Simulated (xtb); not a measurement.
## Frequency calculation, with input and output: SnCl3

- system: SnCl3, multiplicity 2
- method: GFN2-xTB (xtb 6.7.1 later snapshot)

The geometry was optimised with GFN2-xTB.

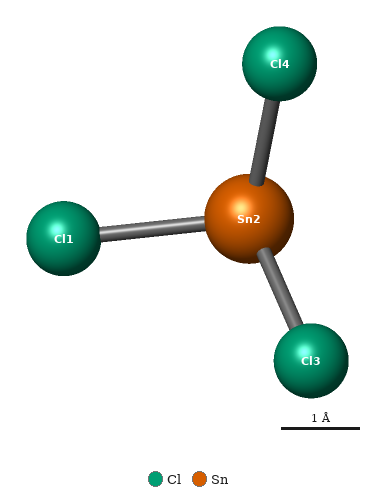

**Figure 1.** The structure (ball-and-stick view, seen at a tilt; atoms are numbered from 1 in the order of the input). Sticks mark near contacts. Bond lengths as drawn: Cl–Sn 2.41 Å.

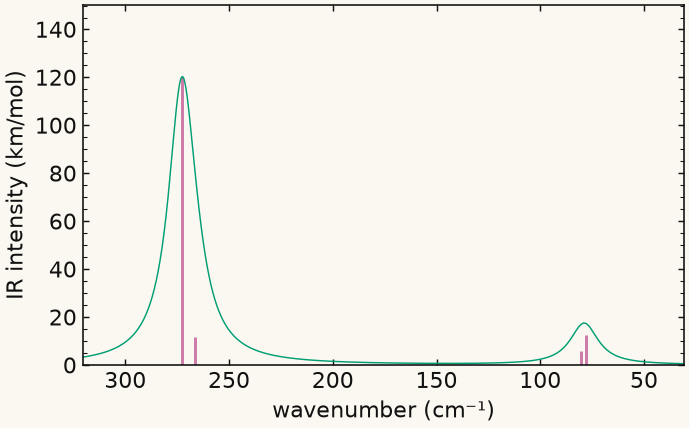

**Figure 2.** Harmonic infrared spectrum, unscaled: sticks (degenerate modes added up, dark ones marked on the axis) with a Lorentzian envelope of 16 cm⁻¹ full width, scaled to the tallest stick. 6 modes from 78 to 273 cm⁻¹, none imaginary. The strongest line is at 273 cm⁻¹ (120 km/mol). All modes, in cm⁻¹ (km/mol): 78 (12.6), 80 (3.0), 80 (3.1), 267 (11.8), 273 (60), 273 (60).

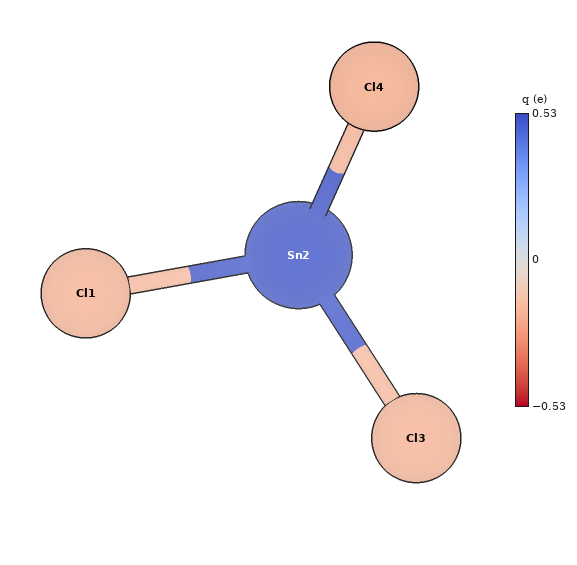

**Figure 3.** Mulliken charges, as the colour of each atom (ball-and-stick view, seen at a tilt; atoms are numbered from 1 in the order of the input). By element: Cl −0.17 and Sn +0.50 e.

The input that produced these results follows, with the program's output.

The input (struc.xyz)
```
4

Cl     0.70761     0.54073     2.05372
Sn    -0.64640    -0.13122     0.17102
Cl     0.41806    -2.08601    -0.76453
Cl    -0.42367     1.61599    -1.48041
```

Launch command:
```bash
xtb struc.xyz --raman --hess --uhf 1 --ptb > xtb.out 2> xtb.err
```

What the program printed
```
* xtb version 6.7.1
   ID    Z sym.   atoms
    1   17 Cl     1, 3, 4
    2   50 Sn     2

           -------------------------------------------------
          |                Calculation Setup                |
           -------------------------------------------------

          program call               : xtb struc.xyz --raman --hess --uhf 1 --ptb
          coordinate file            : struc.xyz
          omp threads                :                     1

           -------------------------------------------------
          |                 G F N 2 - x T B                 |
           -------------------------------------------------

      * Hamiltonian:
        H0-scaling (s, p, d)           1.850000    2.230000    2.230000
        zeta-weighting                 0.500000
      * Dispersion:
        s8                             2.700000
        a1                             0.520000
        a2                             5.000000
        s9                             5.000000
      * Repulsion:
        kExp                           1.500000    1.000000
        rExp                           1.000000
      * Coulomb:
        alpha                          2.000000
        third order                    shell-resolved
        anisotropic                    true
        a3                             3.000000
        a5                             4.000000
        cn-shift                       1.200000
        cn-exp                         4.000000
        max-rad                        5.000000

          ...................................................
          :                      SETUP                      :
          :.................................................:
          :  # basis functions                  40          :
          :  # atomic orbitals                  36          :
          :  # shells                           12          :
          :  # electrons                        25          :
          :  max. iterations                   250          :
          :  Hamiltonian                  GFN2-xTB          :
          :  restarted?                      false          :
          :  GBSA solvation                  false          :
          :  PC potential                    false          :
          :  electronic temp.          300.0000000     K    :
          :  accuracy                    1.0000000          :
          :  -> integral cutoff          0.2500000E+02      :
          :  -> integral neglect         0.1000000E-07      :
          :  -> SCF convergence          0.1000000E-05 Eh   :
          :  -> wf. convergence          0.1000000E-03 e    :
          :  Broyden damping             0.4000000          :
          :  net charge                          0          :
          :  unpaired electrons                  1          :
          ...................................................

 iter      E             dE          RMSdq      gap      omega  full diag
   1    -14.8474635 -0.148475E+02  0.242E+01    4.51       0.0  T
   2    -14.7409753  0.106488E+00  0.179E+01    8.45       1.0  T
   3    -15.8909417 -0.114997E+01  0.776E+00    6.10       1.0  T
   4    -15.8904088  0.532933E-03  0.817E+00    6.00       1.0  T
   5    -15.8883152  0.209358E-02  0.172E+00    6.27       1.0  T
   6    -15.8875915  0.723632E-03  0.210E+00    6.67       1.0  T
   7    -15.8929523 -0.536076E-02  0.601E-01    6.56       1.0  T
   8    -15.8923041  0.648217E-03  0.985E-01    6.48       1.0  T
   9    -15.8933418 -0.103773E-02  0.506E-01    6.52       1.0  T
  10    -15.8938674 -0.525558E-03  0.124E-01    6.55       1.0  T
  11    -15.8938969 -0.295309E-04  0.549E-02    6.55       1.0  T
  12    -15.8939044 -0.753642E-05  0.101E-02    6.55       5.0  T
  13    -15.8939046 -0.141325E-06  0.347E-03    6.55      14.4  T
  14    -15.8939046 -0.182186E-07  0.243E-03    6.55      20.5  T
  15    -15.8939046 -0.785411E-08  0.152E-03    6.55      33.0  T
  16    -15.8939046 -0.409781E-08  0.142E-04    6.55     353.0  T
  17    -15.8939046  0.215294E-11  0.386E-05    6.55    1296.0  T

   *** convergence criteria satisfied after 17 iterations ***

         #    Occupation            Energy/Eh            Energy/eV
      -------------------------------------------------------------
         1        2.0000           -1.0661360             -29.0110
       ...           ...                  ...                  ...
         7        2.0000           -0.4608793             -12.5412
         8        2.0000           -0.4563774             -12.4187
         9        2.0000           -0.4563771             -12.4187
        10        2.0000           -0.4460532             -12.1377
        11        2.0000           -0.4460523             -12.1377
        12        2.0000           -0.4445809             -12.0977
        13        1.0000           -0.4187215             -11.3940 (HOMO)
        14                         -0.1781129              -4.8467 (LUMO)
        15                         -0.1731553              -4.7118
        16                         -0.1731495              -4.7116
        17                         -0.0727731              -1.9803
        18                         -0.0727699              -1.9802
       ...                                ...                  ...
        36                          0.4573056              12.4439
      -------------------------------------------------------------
                  HL-Gap            0.2406086 Eh            6.5473 eV
             Fermi-level           -0.3649501 Eh           -9.9308 eV

 SCC (total)                   0 d,  0 h,  0 min,  0.007 sec
 SCC setup                      ...        0 min,  0.000 sec (  0.947%)
 Dispersion                     ...        0 min,  0.000 sec (  0.263%)
 classical contributions        ...        0 min,  0.000 sec (  0.066%)
 integral evaluation            ...        0 min,  0.001 sec ( 12.741%)
 iterations                     ...        0 min,  0.005 sec ( 66.104%)
 molecular gradient             ...        0 min,  0.001 sec ( 18.587%)
 printout                       ...        0 min,  0.000 sec (  1.109%)

         :::::::::::::::::::::::::::::::::::::::::::::::::::::
         ::                     SUMMARY                     ::
         :::::::::::::::::::::::::::::::::::::::::::::::::::::
         :: total energy             -15.891973052277 Eh    ::
         :: gradient norm              0.000005889653 Eh/a0 ::
         :: HOMO-LUMO gap              6.547292048293 eV    ::
         ::.................................................::
         :: SCC energy               -15.893902310192 Eh    ::
         :: -> isotropic ES           -0.018902102642 Eh    ::
         :: -> anisotropic ES          0.002937364969 Eh    ::
         :: -> anisotropic XC         -0.000087431839 Eh    ::
         :: -> dispersion             -0.004398133981 Eh    ::
         :: repulsion energy           0.001929257915 Eh    ::
         :: add. restraining           0.000000000000 Eh    ::
         :: total charge               0.000000000000 e     ::
         :::::::::::::::::::::::::::::::::::::::::::::::::::::

           -------------------------------------------------
          |                Numerical Hessian                |
           -------------------------------------------------
step length          :   0.00500
SCC accuracy         :   0.30000
Hessian scale factor :   1.00000
frozen atoms in %    :   0.00000    0
RMS gradient         :   0.00001
estimated CPU  time      0.00 min
Hessian matrix computed using GFN2-xTB.

           -------------------------------------------------
          |                      P T B                      |
           -------------------------------------------------

                              @@@ @

Calculating vibrational intensities using PTB ...
estimated CPU  time      0.00 min
... done.

writing file <hessian>, containing the non-mass-weighted Hessian matrix in atomic units (Eₕ/Bohr²).

 projected vibrational frequencies (cm⁻¹)
eigval :       -0.00    -0.00    -0.00    -0.00     0.00     0.00
eigval :       78.13    80.32    80.34   266.55   272.72   272.75
           -------------------------------------------------
          |                Property Printout                |
           -------------------------------------------------

    * Orbital Energies and Occupations

         #    Occupation            Energy/Eh            Energy/eV
      -------------------------------------------------------------
         1        2.0000           -1.0661361             -29.0110
         2        2.0000           -1.0629047             -28.9231
         3        2.0000           -1.0629033             -28.9231
         4        2.0000           -0.8492583             -23.1095
         5        2.0000           -0.4781481             -13.0111
         6        2.0000           -0.4781463             -13.0110
         7        2.0000           -0.4608793             -12.5412
         8        2.0000           -0.4563774             -12.4187
         9        2.0000           -0.4563771             -12.4187
        10        2.0000           -0.4460532             -12.1377
        11        2.0000           -0.4460523             -12.1377
        12        2.0000           -0.4445808             -12.0977
        13        1.0000           -0.4187216             -11.3940 (HOMO)
        14                         -0.1781133              -4.8467 (LUMO)
        15                         -0.1731558              -4.7118
        16                         -0.1731500              -4.7117
        17                         -0.0727737              -1.9803
        18                         -0.0727705              -1.9802
        19                         -0.0678021              -1.8450
        20                          0.0046470               0.1265
        21                          0.0046475               0.1265
        22                          0.0052313               0.1424
        23                          0.0066212               0.1802
        24                          0.0066213               0.1802
       ...                                ...                  ...
        36                          0.4573050              12.4439
      -------------------------------------------------------------
                  HL-Gap            0.2406082 Eh            6.5473 eV
Refinement of some symmetry elements was terminated before convergence was reached.
Some symmetry elements may remain unidentified.
Molecule has the following symmetry elements: (C3) 3*(sigma)
It seems to be the C3v point group
             Fermi-level           -0.3649502 Eh           -9.9308 eV

     #   Z          covCN         q      C6AA      α(0)
     1  17          0.799    -0.168   104.308    15.623
     2  50          2.397     0.505   386.750    39.874
     3  17          0.799    -0.168   104.308    15.624
     4  17          0.799    -0.168   104.308    15.624

 Mol. C6AA /au·bohr⁶  :       2496.846964
 Mol. C8AA /au·bohr⁸  :     172473.917599
 Mol. α(0) /au        :         86.744293

Wiberg/Mayer (AO) data.
largest (>0.10) Wiberg bond orders for each atom

 ---------------------------------------------------------------------------
     #   Z sym  total        # sym  WBO       # sym  WBO       # sym  WBO
 ---------------------------------------------------------------------------
     1  17      1.240 --     2      0.905     4      0.167     3      0.167
     2  50      2.716 --     1      0.905     3      0.905     4      0.905
     3  17      1.240 --     2      0.905     4      0.167     1      0.167
     4  17      1.240 --     2      0.905     3      0.167     1      0.167
 ---------------------------------------------------------------------------

Topologies differ in total number of bonds
Writing topology from bond orders to xtbtopo.mol

molecular dipole:
                 x           y           z       tot (Debye)
 q only:       -0.840      -0.148       0.224
   full:       -1.196      -0.210       0.319       3.191
molecular quadrupole (traceless):
                xx          xy          yy          xz          yz          zz
 q only:        4.480       1.288      -2.374      -1.887      -0.343      -2.106
  q+dip:        6.258       1.800      -3.316      -2.635      -0.479      -2.942
   full:        8.382       2.391      -4.446      -3.531      -0.637      -3.937

           -------------------------------------------------
          |               Frequency Printout                |
           -------------------------------------------------
 projected vibrational frequencies (cm⁻¹)
eigval :       -0.00    -0.00    -0.00    -0.00     0.00     0.00
eigval :       78.13    80.32    80.34   266.55   272.72   272.75
 reduced masses (amu)
    1:     40.42    2:     51.24    3:     43.29    4:     44.28    5:     40.63    6:     48.73
    7:     45.80    8:     38.17    9:     38.17   10:     39.64   11:     44.85   12:     44.85
 IR intensities (km·mol⁻¹)
    1:      0.10    2:      0.07    3:      0.17    4:      0.54    5:      0.79    6:      0.56
    7:     12.65    8:      3.02    9:      3.06   10:     11.80   11:     60.19   12:     60.14
 Raman intensities (Ä⁴*amu⁻¹)
    1:      0.14    2:      0.09    3:      0.24    4:      0.76    5:      1.11    6:      0.78
    7:      3.68    8:      4.32    9:      4.38   10:     63.78   11:     17.55   12:     17.52
 output can be read by thermo (or use thermo option).
 writing <g98.out> molden fake output.
 recommended (thermochemical) frequency scaling factor: 1.0
           -------------------------------------------------
          |             Thermodynamic Functions             |
           -------------------------------------------------

c3v symmetry found (for desy threshold:  0.10E+00) used in thermo

          ...................................................
          :                      SETUP                      :
          :.................................................:
          :  # frequencies                           6      :
          :  # imaginary freq.                       0      :
          :  linear?                             false      :
          :  only rotor calc.                    false      :
          :  symmetry                              c3v      :
          :  rotational number                       3      :
          :  scaling factor                  1.0000000      :
          :  rotor cutoff                   50.0000000 cm⁻¹ :
          :  imag. cutoff                  -20.0000000 cm⁻¹ :
          :.................................................:

    mode    ω/cm⁻¹     T·S(HO)/kcal·mol⁻¹    T·S(FR)/kcal·mol⁻¹   T·S(vib)
   ------------------------------------------------------------------------
       1     78.13    -1.17389 ( 85.64%)    -0.92415 ( 14.36%)    -1.13802
       2     80.32    -1.15770 ( 86.95%)    -0.91596 ( 13.05%)    -1.12614
       3     80.34    -1.15756 ( 86.96%)    -0.91589 ( 13.04%)    -1.12604
       4    266.55    -0.48254 ( 99.88%)    -0.56073 (  0.12%)    -0.48264
       5    272.72    -0.47075 ( 99.89%)    -0.55395 (  0.11%)    -0.47084
       6    272.75    -0.47069 ( 99.89%)    -0.55392 (  0.11%)    -0.47079
   ------------------------------------------------------------------------

   temp. (K)  partition function   enthalpy   heat capacity  entropy
                                   cal/mol     cal/K/mol   cal/K/mol   J/K/mol
 298.15  VIB   79.5                 2320.317     10.676     16.148
         ROT  0.183E+06              888.727      2.981     27.061
         INT  0.146E+08             3209.045     13.657     43.209
         TR   0.103E+27             1481.212      4.968     42.136
         TOT                        4690.2572    18.6245    85.3447   357.0823

       T/K    H(0)-H(T)+PV         H(T)/Eh          T*S/Eh         G(T)/Eh
   ------------------------------------------------------------------------
    298.15    0.747440E-02    0.986836E-02    0.405500E-01   -0.306817E-01
   ------------------------------------------------------------------------

         :::::::::::::::::::::::::::::::::::::::::::::::::::::
         ::                  THERMODYNAMIC                  ::
         :::::::::::::::::::::::::::::::::::::::::::::::::::::
         :: total free energy         -15.922654723554 Eh   ::
         ::.................................................::
         :: total energy              -15.891973052277 Eh   ::
         :: zero point energy           0.002393957846 Eh   ::
         :: G(RRHO) w/o ZPVE           -0.033075629124 Eh   ::
         :: G(RRHO) contrib.           -0.030681671278 Eh   ::
         :::::::::::::::::::::::::::::::::::::::::::::::::::::

           -------------------------------------------------
          | TOTAL ENERGY              -15.891973052277 Eh   |
          | TOTAL ENTHALPY            -15.882104693893 Eh   |
          | TOTAL FREE ENERGY         -15.922654723554 Eh   |
          | GRADIENT NORM               0.000005863958 Eh/α |
          | HOMO-LUMO GAP               6.547283212015 eV   |
           -------------------------------------------------

------------------------------------------------------------------------
------------------------------------------------------------------------
 total:
 *  cpu-time:     0 d,  0 h,  0 min,  0.407 sec
 * ratio c/w:     1.000 speedup
 SCF:
 *  cpu-time:     0 d,  0 h,  0 min,  0.007 sec
 * ratio c/w:     1.000 speedup
 analytical hessian:
 *  cpu-time:     0 d,  0 h,  0 min,  0.392 sec
 * ratio c/w:     1.000 speedup
```

File vibspectrum
```
$vibrational spectrum
#  mode     symmetry     wave number   IR intensity   Raman activity   Raman scatt. cross-section   selection rules
#                           (cm⁻¹)      (km*mol⁻¹)      (Å⁴*amu⁻¹)             (Å²*sr⁻¹)              IR     RAMAN
     1                      -0.00         0.00000         0.00000             0.00000E+00              -       -
     2                      -0.00         0.00000         0.00000             0.00000E+00              -       -
     3                      -0.00         0.00000         0.00000             0.00000E+00              -       -
     4                      -0.00         0.00000         0.00000             0.00000E+00              -       -
     5                       0.00         0.00000         0.00000             0.00000E+00              -       -
     6                       0.00         0.00000         0.00000             0.00000E+00              -       -
     7        a             78.13        12.64793         3.67783             0.12283E-12             YES     YES
     8        a             80.32         3.01900         4.32274             0.13722E-12             YES     YES
     9        a             80.34         3.05709         4.38103             0.13901E-12             YES     YES
    10        a            266.55        11.79875        63.78479             0.26063E-12             YES     YES
    11        a            272.72        60.19317        17.54570             0.69206E-13             YES     YES
    12        a            272.75        60.14317        17.51822             0.69086E-13             YES     YES
$end
```

Standard error
```
normal termination of xtb
```

Summary

```tsv
quantity	value
outcome	converged
electrons treated	25
total energy	−15.891973 hartree
dispersion energy	−0.004398 hartree
basis functions	40
zero-point energy	0.002394 hartree
dipole moment	3.19 D
wavenumbers, lowest and highest	78 and 273 cm⁻¹
hardware	1 thread of Arm Neoverse V1, 24 GiB of memory available, shared host
peak memory	0.076 GiB
```

Further notes kept with the run: no spin polarisation: high-spin states lie too high.
